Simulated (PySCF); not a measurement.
# C3H7NSi: core binding energies at several levels of theory, part 3 of 4

PySCF 2.14.0. Atoms count from 0. Earlier steps stand in the parts before.

### 8 X-ray photoelectron lines: SCAN, X2C

Job settings and geometry (Å):

```
{"job": {"kind": "xps", "basis": "pcX-1"}, "charge": 0, "multiplicity": 1}
C      2.330648     1.304028    -0.849906
C      1.335811     0.777728    -0.386254
Si    -0.174573     0.003216     0.332854
C     -1.683931     0.430742    -0.681860
N      0.083985    -1.708388     0.289432
H      3.207116     1.770494    -1.263737
H     -0.332283     0.595871     1.702736
H     -1.839258     1.520357    -0.698872
H     -1.565342     0.074211    -1.715604
H     -2.588759    -0.030537    -0.254786
H     -0.668164    -2.330871     0.564299
H      0.978628    -2.074402     0.596240
```

Level: delta-SCF UKS SCAN, pcX-1 on the ionised atom, pcseg-1 elsewhere, spin-free X2C.

Log:

```text
ground state, core basis on atom 0 (C), 119 functions
  cycle   1  E = -463.12306608  |g| = 6.74e-01
  cycle   2  E = -462.99320116  |g| = 9.54e-01
  cycle   3  E = -463.21493504  |g| = 2.71e-01
  cycle   4  E = -463.23382801  |g| = 7.53e-02
  cycle   5  E = -463.23517080  |g| = 2.72e-02
  cycle   6  E = -463.23535605  |g| = 5.40e-03
  cycle   7  E = -463.23536193  |g| = 2.12e-03
  cycle   8  E = -463.23536391  |g| = 7.47e-04
  cycle   9  E = -463.23536357  |g| = 1.30e-04
  E(ground) = -463.27610812 Eh
hole in C 1s of atom 0
  cycle   1  E = -451.99079902  |g| = 1.50e+00
  cycle   2  E = -448.65826297  |g| = 2.48e+00
  cycle   3  E = -452.11839002  |g| = 8.90e-01
  cycle   4  E = -452.37747352  |g| = 6.16e-01
  cycle   5  E = -452.50282509  |g| = 3.50e-01
  cycle   6  E = -452.55777635  |g| = 8.51e-02
  cycle   7  E = -452.56210112  |g| = 3.22e-02
  cycle   8  E = -452.56280380  |g| = 1.30e-02
  cycle   9  E = -452.56309856  |g| = 8.52e-03
  cycle  10  E = -452.56326015  |g| = 5.19e-03
  cycle  11  E = -452.56333056  |g| = 2.17e-03
  cycle  12  E = -452.56334289  |g| = 6.99e-04
  cycle  13  E = -452.56334330  |g| = 2.78e-04
  E(ion) = -452.60296353 Eh   <S^2> = 0.8490   hole on atom = 1.000   binding energy = 290.431 eV
ground state, core basis on atom 1 (C), 119 functions
  cycle   1  E = -463.23321327  |g| = 6.56e-02
  cycle   2  E = -463.22509483  |g| = 1.85e-01
  cycle   3  E = -463.23421468  |g| = 8.93e-03
  cycle   4  E = -463.23423781  |g| = 3.43e-03
  cycle   5  E = -463.23424248  |g| = 9.14e-04
  cycle   6  E = -463.23423913  |g| = 2.54e-04
  E(ground) = -463.27480281 Eh
hole in C 1s of atom 1
  cycle   1  E = -452.00484586  |g| = 1.50e+00
  cycle   2  E = -449.65075882  |g| = 2.21e+00
  cycle   3  E = -452.16665742  |g| = 8.64e-01
  cycle   4  E = -452.45124158  |g| = 5.14e-01
  cycle   5  E = -452.52687577  |g| = 2.93e-01
  cycle   6  E = -452.56649842  |g| = 9.63e-02
  cycle   7  E = -452.57197793  |g| = 2.42e-02
  cycle   8  E = -452.57253986  |g| = 1.29e-02
  cycle   9  E = -452.57292034  |g| = 8.65e-03
  cycle  10  E = -452.57317874  |g| = 4.65e-03
  cycle  11  E = -452.57322306  |g| = 2.29e-03
  cycle  12  E = -452.57323344  |g| = 6.79e-04
  cycle  13  E = -452.57323439  |g| = 2.61e-04
  E(ion) = -452.61230064 Eh   <S^2> = 0.8657   hole on atom = 1.000   binding energy = 290.141 eV
ground state, core basis on atom 2 (Si), 131 functions
  cycle   1  E = -463.33127118  |g| = 1.86e-01
  cycle   2  E = -463.32834936  |g| = 1.16e-01
  cycle   3  E = -463.32170688  |g| = 1.92e-01
  cycle   4  E = -463.33180276  |g| = 1.22e-02
  cycle   5  E = -463.33183238  |g| = 4.12e-03
  cycle   6  E = -463.33183601  |g| = 6.47e-04
  cycle   7  E = -463.33183549  |g| = 2.89e-04
  E(ground) = -463.32973414 Eh
hole in Si 1s of atom 2
  cycle   1  E = -394.39629965  |g| = 4.35e+00
  cycle   2  E = -394.33690693  |g| = 2.17e+00
  cycle   3  E = -394.48896388  |g| = 1.26e+00
  cycle   4  E = -395.18654410  |g| = 6.78e-01
  cycle   5  E = -395.42143959  |g| = 2.13e-01
  cycle   6  E = -395.44516298  |g| = 5.51e-02
  cycle   7  E = -395.44633567  |g| = 2.73e-02
  cycle   8  E = -395.44667759  |g| = 7.21e-03
  cycle   9  E = -395.44670507  |g| = 2.01e-03
  cycle  10  E = -395.44670842  |g| = 5.29e-04
  cycle  11  E = -395.44670870  |g| = 2.68e-04
  E(ion) = -395.45386331 Eh   <S^2> = 0.7521   hole on atom = 1.000   binding energy = 1846.997 eV
hole in Si 2p of atom 2
  cycle   1  E = -459.05608375  |g| = 1.24e+00
  cycle   2  E = -458.73420975  |g| = 1.23e+00
  cycle   3  E = -459.08517047  |g| = 7.14e-01
  cycle   4  E = -459.34864708  |g| = 2.30e-01
  cycle   5  E = -459.37353065  |g| = 7.31e-02
  cycle   6  E = -459.37615289  |g| = 2.39e-02
  cycle   7  E = -459.37642898  |g| = 8.15e-03
  cycle   8  E = -459.37645776  |g| = 2.93e-03
  cycle   9  E = -459.37646057  |g| = 5.70e-04
  cycle  10  E = -459.37646185  |g| = 2.22e-04
  E(ion) = -459.38586480 Eh   <S^2> = 0.7516   hole on atom = 1.003   binding energy = 107.318 eV
  2p3/2 = 107.140 eV   2p1/2 = 107.762 eV
ground state, core basis on atom 3 (C), 119 functions
  cycle   1  E = -463.23229090  |g| = 4.53e-02
  cycle   2  E = -463.23176373  |g| = 6.11e-02
  cycle   3  E = -463.23257319  |g| = 2.75e-02
  cycle   4  E = -463.23276425  |g| = 7.43e-03
  cycle   5  E = -463.23277755  |g| = 1.79e-03
  cycle   6  E = -463.23278082  |g| = 2.07e-04
  E(ground) = -463.27262587 Eh
hole in C 1s of atom 3
  cycle   1  E = -452.00817797  |g| = 1.50e+00
  cycle   2  E = -451.45160063  |g| = 1.70e+00
  cycle   3  E = -452.49762170  |g| = 3.97e-01
  cycle   4  E = -452.45288262  |g| = 4.50e-01
  cycle   5  E = -452.56909044  |g| = 7.23e-02
  cycle   6  E = -452.57144808  |g| = 3.09e-02
  cycle   7  E = -452.57189782  |g| = 6.46e-03
  cycle   8  E = -452.57191537  |g| = 3.34e-03
  cycle   9  E = -452.57192384  |g| = 8.26e-04
  cycle  10  E = -452.57192479  |g| = 3.38e-04
  E(ion) = -452.61097792 Eh   <S^2> = 0.7667   hole on atom = 1.000   binding energy = 290.118 eV
ground state, core basis on atom 4 (N), 119 functions
  cycle   1  E = -463.23315148  |g| = 4.89e-02
  cycle   2  E = -463.23239603  |g| = 7.28e-02
  cycle   3  E = -463.23365623  |g| = 6.61e-03
  cycle   4  E = -463.23365294  |g| = 6.87e-03
  cycle   5  E = -463.23366278  |g| = 2.85e-03
  cycle   6  E = -463.23366761  |g| = 2.26e-04
  E(ground) = -463.27144297 Eh
hole in N 1s of atom 4
  cycle   1  E = -447.67448115  |g| = 1.85e+00
  cycle   2  E = -447.04104406  |g| = 2.01e+00
  cycle   3  E = -448.25945263  |g| = 4.85e-01
  cycle   4  E = -448.19594599  |g| = 5.28e-01
  cycle   5  E = -448.36032219  |g| = 1.03e-01
  cycle   6  E = -448.36583643  |g| = 3.03e-02
  cycle   7  E = -448.36638798  |g| = 4.11e-03
  cycle   8  E = -448.36639890  |g| = 1.47e-03
  cycle   9  E = -448.36640006  |g| = 6.59e-04
  cycle  10  E = -448.36640026  |g| = 3.45e-04
  E(ion) = -448.40355833 Eh   <S^2> = 0.7639   hole on atom = 1.000   binding energy = 404.576 eV
```

Run time: 29 s. Hardware: 1 thread of Arm Neoverse V1, shared host; peak memory 0.56 GiB.

Binding energies by hole, beside the orbital energy of the ground state; the difference holds orbital relaxation and, for a density functional, its self-interaction error:

| hole | stands for | environment | ΔSCF (eV; 2p as the shell's mean) | −ε (eV) | ⟨S²⟩ |
| --- | --- | --- | --- | --- | --- |
| C1s on C0 | C0 | terminal alkyne carbon | 290.43 | 273.6 | 0.849 |
| C1s on C1 | C1 | alkyne carbon | 290.14 (doubtful) | 273.2 | 0.866 |
| Si1s on Si2 | Si2 | silicon bonded to 2 C, N, H | 1847.00 | 1793.6 | 0.752 |
| Si2p on Si2 | Si2 | silicon bonded to 2 C, N, H | 107.35 | 96.4 | 0.752 |
| C1s on C3 | C3 | methyl carbon bonded to Si | 290.12 | 273.1 | 0.767 |
| N1s on N4 | N4 | nitrogen bonded to Si, 2 H | 404.58 | 385.2 | 0.764 |

Doubtful: the ion did not converge, its hole moved, or its ⟨S²⟩ is well above 0.75. Rows just under that mark are hardly safer.

With the spin-orbit splitting: Si2 2p3/2 107.14, 2p1/2 107.76 eV. The table gives each 2p level as the mean over the whole 2p shell (two parts 2p3/2, one part 2p1/2), which differs a little from the single hole in the log.

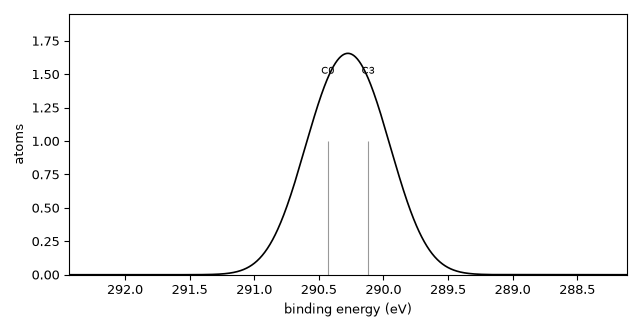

The C1s photoelectron lines, weighted by the number of atoms. Only 2 of the 3 C atoms are covered by sound results. Lines are broadened to a width of 0.60 eV (Gaussian).

### 9 Core-electron binding energies: SCAN, X2C

Settings changed since step 8:

```diff
@@ -1,2 +1,2 @@
-{"job": {"kind": "xps", "basis": "pcX-1"}, "charge": 0, "multiplicity": 1}
+{"job": {"kind": "xps", "basis": "def2-TZVP"}, "charge": 0, "multiplicity": 1}
 C      2.330648     1.304028    -0.849906
```

With the program's defaults for keys left out, this is: delta-SCF UKS SCAN, def2-TZVP on the ionised atom, pcseg-1 elsewhere, spin-free X2C.

Log:

```text
ground state, core basis on atom 0 (C), 126 functions
  cycle   1  E = -463.13833557  |g| = 6.80e-01
  cycle   2  E = -463.00163178  |g| = 9.69e-01
  cycle   3  E = -463.23418840  |g| = 2.68e-01
  cycle   4  E = -463.25278763  |g| = 7.30e-02
  cycle   5  E = -463.25402391  |g| = 2.76e-02
  cycle   6  E = -463.25421698  |g| = 5.39e-03
  cycle   7  E = -463.25422543  |g| = 1.84e-03
  cycle   8  E = -463.25422576  |g| = 7.46e-04
  cycle   9  E = -463.25422532  |g| = 1.62e-04
  E(ground) = -463.29552821 Eh
hole in C 1s of atom 0
  cycle   1  E = -452.00858636  |g| = 1.46e+00
  cycle   2  E = -448.63059695  |g| = 2.35e+00
  cycle   3  E = -452.09430021  |g| = 9.10e-01
  cycle   4  E = -452.39123354  |g| = 5.88e-01
  cycle   5  E = -452.50272675  |g| = 3.59e-01
  cycle   6  E = -452.56198855  |g| = 9.21e-02
  cycle   7  E = -452.56690570  |g| = 3.44e-02
  cycle   8  E = -452.56767225  |g| = 1.31e-02
  cycle   9  E = -452.56796111  |g| = 8.47e-03
  cycle  10  E = -452.56814169  |g| = 5.56e-03
  cycle  11  E = -452.56823611  |g| = 2.51e-03
  cycle  12  E = -452.56825250  |g| = 9.24e-04
  cycle  13  E = -452.56825409  |g| = 4.10e-04
  E(ion) = -452.60813528 Eh   <S^2> = 0.8459   hole on atom = 1.000   binding energy = 290.819 eV
ground state, core basis on atom 1 (C), 126 functions
  cycle   1  E = -463.25541414  |g| = 3.66e-02
  cycle   2  E = -463.25292721  |g| = 1.03e-01
  cycle   3  E = -463.25574144  |g| = 6.59e-03
  cycle   4  E = -463.25575402  |g| = 1.28e-03
  cycle   5  E = -463.25575701  |g| = 5.21e-04
  cycle   6  E = -463.25575780  |g| = 1.75e-04
  E(ground) = -463.29674152 Eh
hole in C 1s of atom 1
  cycle   1  E = -452.02531604  |g| = 1.47e+00
  cycle   2  E = -449.67640987  |g| = 2.07e+00
  cycle   3  E = -452.13187907  |g| = 9.02e-01
  cycle   4  E = -452.45561692  |g| = 5.08e-01
  cycle   5  E = -452.52879057  |g| = 2.99e-01
  cycle   6  E = -452.57302545  |g| = 1.02e-01
  cycle   7  E = -452.57877256  |g| = 2.56e-02
  cycle   8  E = -452.57933629  |g| = 1.29e-02
  cycle   9  E = -452.57966610  |g| = 8.68e-03
  cycle  10  E = -452.57997222  |g| = 4.89e-03
  cycle  11  E = -452.58003116  |g| = 2.56e-03
  cycle  12  E = -452.58004674  |g| = 1.14e-03
  cycle  13  E = -452.58005051  |g| = 4.45e-04
  E(ion) = -452.61915707 Eh   <S^2> = 0.8613   hole on atom = 1.000   binding energy = 290.552 eV
ground state, core basis on atom 2 (Si), 128 functions
  cycle   1  E = -463.28479930  |g| = 5.63e-02
  cycle   2  E = -463.28238951  |g| = 1.05e-01
  cycle   3  E = -463.28496737  |g| = 3.90e-02
  cycle   4  E = -463.28536333  |g| = 2.60e-03
  cycle   5  E = -463.28536439  |g| = 8.44e-04
  cycle   6  E = -463.28536498  |g| = 3.55e-04
  E(ground) = -463.28425311 Eh
hole in Si 1s of atom 2
  cycle   1  E = -394.33337393  |g| = 2.96e+00
  cycle   2  E = -394.08133922  |g| = 1.88e+00
  cycle   3  E = -394.37331343  |g| = 1.20e+00
  cycle   4  E = -395.11148406  |g| = 5.32e-01
  cycle   5  E = -395.24626313  |g| = 1.86e-01
  cycle   6  E = -395.26460391  |g| = 4.62e-02
  cycle   7  E = -395.26558633  |g| = 1.69e-02
  cycle   8  E = -395.26571457  |g| = 4.96e-03
  cycle   9  E = -395.26572841  |g| = 1.40e-03
  cycle  10  E = -395.26572932  |g| = 4.72e-04
  E(ion) = -395.27351469 Eh   <S^2> = 0.7519   hole on atom = 1.000   binding energy = 1850.666 eV
hole in Si 2p of atom 2
  cycle   1  E = -459.01004874  |g| = 1.19e+00
  cycle   2  E = -458.57364993  |g| = 1.26e+00
  cycle   3  E = -458.99248300  |g| = 7.61e-01
  cycle   4  E = -459.29308785  |g| = 2.56e-01
  cycle   5  E = -459.32422043  |g| = 7.70e-02
  cycle   6  E = -459.32712320  |g| = 2.60e-02
  cycle   7  E = -459.32745561  |g| = 8.58e-03
  cycle   8  E = -459.32748890  |g| = 2.75e-03
  cycle   9  E = -459.32749300  |g| = 7.24e-04
  cycle  10  E = -459.32749318  |g| = 3.20e-04
  E(ion) = -459.33918696 Eh   <S^2> = 0.7514   hole on atom = 1.003   binding energy = 107.351 eV
  2p3/2 = 107.119 eV   2p1/2 = 107.731 eV
ground state, core basis on atom 3 (C), 126 functions
  cycle   1  E = -463.25164167  |g| = 2.44e-02
  cycle   2  E = -463.25157664  |g| = 2.72e-02
  cycle   3  E = -463.25174320  |g| = 1.02e-02
  cycle   4  E = -463.25175677  |g| = 6.70e-03
  cycle   5  E = -463.25177141  |g| = 8.21e-04
  cycle   6  E = -463.25176934  |g| = 2.00e-04
  E(ground) = -463.29188499 Eh
hole in C 1s of atom 3
  cycle   1  E = -452.02531877  |g| = 1.46e+00
  cycle   2  E = -451.50477302  |g| = 1.56e+00
  cycle   3  E = -452.47972303  |g| = 4.39e-01
  cycle   4  E = -452.45739844  |g| = 4.49e-01
  cycle   5  E = -452.57299391  |g| = 6.82e-02
  cycle   6  E = -452.57515295  |g| = 2.93e-02
  cycle   7  E = -452.57555189  |g| = 6.86e-03
  cycle   8  E = -452.57557535  |g| = 3.16e-03
  cycle   9  E = -452.57558309  |g| = 9.04e-04
  cycle  10  E = -452.57558320  |g| = 3.42e-04
  E(ion) = -452.61468284 Eh   <S^2> = 0.7656   hole on atom = 1.000   binding energy = 290.541 eV
ground state, core basis on atom 4 (N), 126 functions
  cycle   1  E = -463.26494034  |g| = 2.21e-02
  cycle   2  E = -463.26484778  |g| = 2.79e-02
  cycle   3  E = -463.26501658  |g| = 1.11e-02
  cycle   4  E = -463.26503991  |g| = 6.17e-03
  cycle   5  E = -463.26504877  |g| = 1.26e-03
  cycle   6  E = -463.26504919  |g| = 3.94e-04
  E(ground) = -463.30342210 Eh
hole in N 1s of atom 4
  cycle   1  E = -447.70126209  |g| = 1.80e+00
  cycle   2  E = -447.09778986  |g| = 1.83e+00
  cycle   3  E = -448.24403566  |g| = 5.34e-01
  cycle   4  E = -448.21157104  |g| = 5.25e-01
  cycle   5  E = -448.37227621  |g| = 1.07e-01
  cycle   6  E = -448.37830993  |g| = 2.92e-02
  cycle   7  E = -448.37880210  |g| = 4.00e-03
  cycle   8  E = -448.37881373  |g| = 1.62e-03
  cycle   9  E = -448.37881511  |g| = 6.63e-04
  cycle  10  E = -448.37881572  |g| = 3.90e-04
  E(ion) = -448.41602315 Eh   <S^2> = 0.7633   hole on atom = 1.000   binding energy = 405.107 eV
```

Run time: 33 s. Hardware: 1 thread of Arm Neoverse V1, shared host; peak memory 0.56 GiB.

Binding energies by hole, beside the orbital energy of the ground state; the difference holds orbital relaxation and, for a density functional, its self-interaction error:

| hole | stands for | environment | ΔSCF (eV; 2p as the shell's mean) | −ε (eV) | ⟨S²⟩ |
| --- | --- | --- | --- | --- | --- |
| C1s on C0 | C0 | terminal alkyne carbon | 290.82 | 273.6 | 0.846 |
| C1s on C1 | C1 | alkyne carbon | 290.55 (doubtful) | 273.2 | 0.861 |
| Si1s on Si2 | Si2 | silicon bonded to 2 C, N, H | 1850.67 | 1794.5 | 0.752 |
| Si2p on Si2 | Si2 | silicon bonded to 2 C, N, H | 107.32 | 96.4 | 0.751 |
| C1s on C3 | C3 | methyl carbon bonded to Si | 290.54 | 273.1 | 0.766 |
| N1s on N4 | N4 | nitrogen bonded to Si, 2 H | 405.11 | 385.3 | 0.763 |

Doubtful: the ion did not converge, its hole moved, or its ⟨S²⟩ is well above 0.75. Rows just under that mark are hardly safer.

With the spin-orbit splitting: Si2 2p3/2 107.12, 2p1/2 107.73 eV. The table gives each 2p level as the mean over the whole 2p shell (two parts 2p3/2, one part 2p1/2), which differs a little from the single hole in the log.

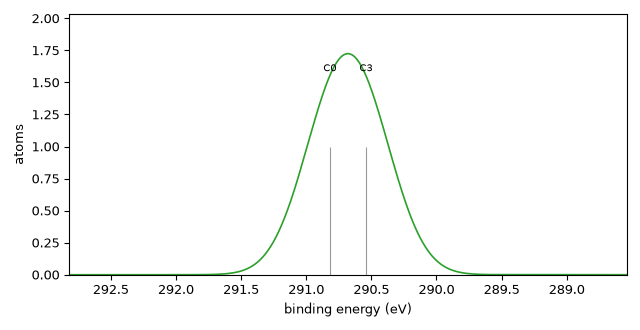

The C1s photoelectron lines, weighted by the number of atoms. Only 2 of the 3 C atoms are covered by sound results. Lines are broadened to a width of 0.60 eV (Gaussian).

[end of part 3 of 4]
